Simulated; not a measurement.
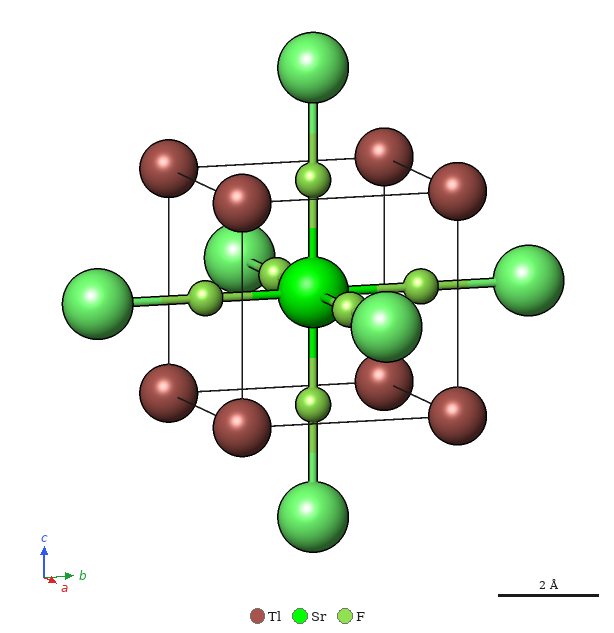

This ball-and-stick model is shown slightly off an axis. Atoms at the boundary of the conventional unit cell (the box) are drawn once for each face, edge or corner they touch. The bonded neighbours beyond the faces are included, in fainter colours.

SrTlF$_{3}$, cubic perovskite, space group Pm-3m (No. 221), a = 4.591 Å, b = 4.591 Å, c = 4.591 Å, α = 90.00°, β = 90.00°, γ = 90.00°. Starting structure: a structure type filled with these elements by a generator (whether the compound takes this form wasn't checked). The cell was then strained or its atoms displaced on purpose. The program was used for an electronic-structure calculation on it.

This one geometry was computed with an electronic-structure code (DFT, plane waves, PAW) at three levels of theory: HSE06, r2SCAN and PBE. It was relaxed with r2SCAN and then strained.

Q: Which level gives the highest pressure at this volume, and what does that say about its equilibrium volume?

A: Highest: PBE (6.2 GPa), which points to the largest equilibrium volume. Lowest, with the smallest volume: r2SCAN (4.3 GPa). Levels within 0.5 GPa of each other can't be told apart.

Q: How does the band gap change with the level of theory?

A: PBE: a gap of 4.43 eV, direct; r2SCAN: a gap of 4.90 eV, direct; HSE06: a gap of 5.82 eV, direct.

Q: Collect the results in a table.

A:
| level | cutoff (eV) | k-mesh of the run's cell | gap (eV) | pressure (GPa) |
| --- | --- | --- | --- | --- |
| HSE06 | 420 | 4×4×4 | 5.82 | 5.3 |
| r2SCAN | 500 | 6×6×6 | 4.90 | 4.3 |
| PBE | 420 | 6×6×6 | 4.43 | 6.2 |

Gaps are taken on the k-mesh, the band path or extra points of each run.

Wall time of the runs with 5 atoms in the input: PBE single point, 0.75 s; r2SCAN single point, 1.8 s; HSE06 single point, 22 s. They ran on 2 threads (processor not recorded). The times give a sense of scale, and aren't a controlled comparison. The program was a development build.
